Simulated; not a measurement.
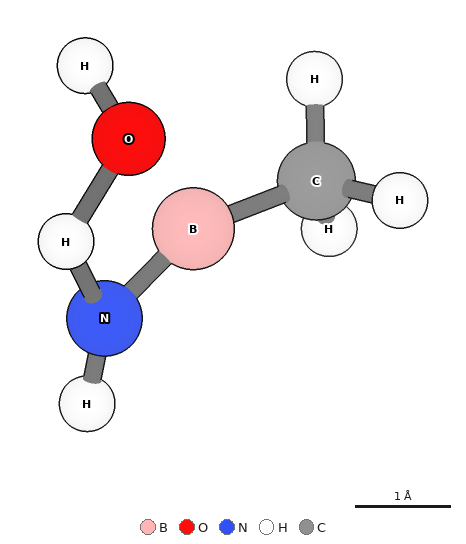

This is the input geometry for a constrained relaxation of CH6BNO. Style: ball-and-stick. Shown at a tilt.

The reaction that was planned forms O2–H4 and breaks B1–O2, N3–H4 (atoms numbered from 1 in input order).

The calculation used an electronic-structure code, RKS PBE0-D4/def2-SVP.

The input:
```yaml
crystal:
  periodic: [false, false, false]
  atoms:
    - {symbol: B, position_ang: [0.209500, 0.002400, -0.103000]}
    - {symbol: O, position_ang: [0.345400, -1.210500, 1.148300]}
    - {symbol: N, position_ang: [1.297200, -0.438100, -0.737100]}
    - {symbol: H, position_ang: [1.295100, -1.298400, 0.292300]}
    - {symbol: C, position_ang: [-0.954800, 1.046400, -0.042000]}
    - {symbol: H, position_ang: [-0.312500, -1.897800, 1.028000]}
    - {symbol: H, position_ang: [1.852900, -0.150500, -1.518800]}
    - {symbol: H, position_ang: [-0.733600, 1.824200, 0.685000]}
    - {symbol: H, position_ang: [-1.100300, 1.528500, -1.004900]}
    - {symbol: H, position_ang: [-1.898800, 0.593900, 0.252100]}
basis:
  gaussian: {orbitals: def2-SVP}
hamiltonian: {xc: pbe0, dispersion: d4}
relax: {f_tol: 0.08, max_steps: 120, escape_saddle: false, constraints: [{distance: [1, 3]}, {distance: [0, 1]}, {distance: [2, 3]}]}
```

Question: Where does the constrained relaxation end?

Answer: The optimiser took 8 steps. The atom that moves furthest after the best rigid fit is H8 (0.25 Å). By element the largest moves are H 0.25 Å, O 0.11 Å, N 0.06 Å, C 0.02 Å, B 0.02 Å. Some distances before and after: C5–H10 1.087 → 1.103 Å, B1–N3 1.334 → 1.345 Å, B1–C5 1.565 → 1.554 Å, O2–H6 0.959 → 0.967 Å. Bond angles that change, for instance: H4–N3–H7 141.6° → 146.4°, B1–N3–H7 136.8° → 133.9°. The run took roughly 30 core-seconds on a shared host.

The structure at the end:

```xyz
10

B     0.2139   -0.0046   -0.1230
O     0.3943   -1.1320    1.2005
N     1.2858   -0.4785   -0.7834
H     1.2823   -1.2845    0.2891
C    -0.9436    1.0297   -0.0521
H    -0.2925   -1.8106    1.1535
H     1.7752   -0.1936   -1.6181
H    -0.8342    1.6578    0.8479
H    -0.9564    1.6854   -0.9360
H    -1.9247    0.5309    0.0216
```

The end point in the same view:

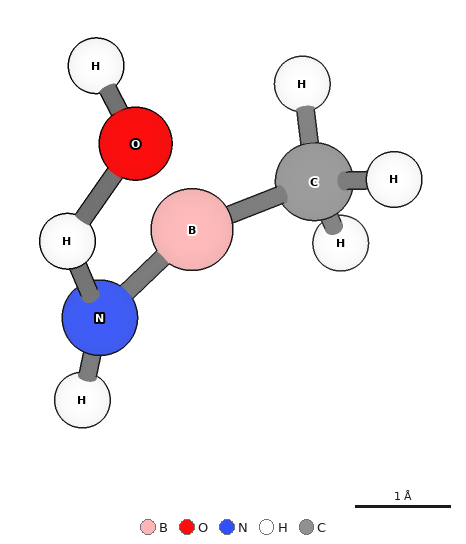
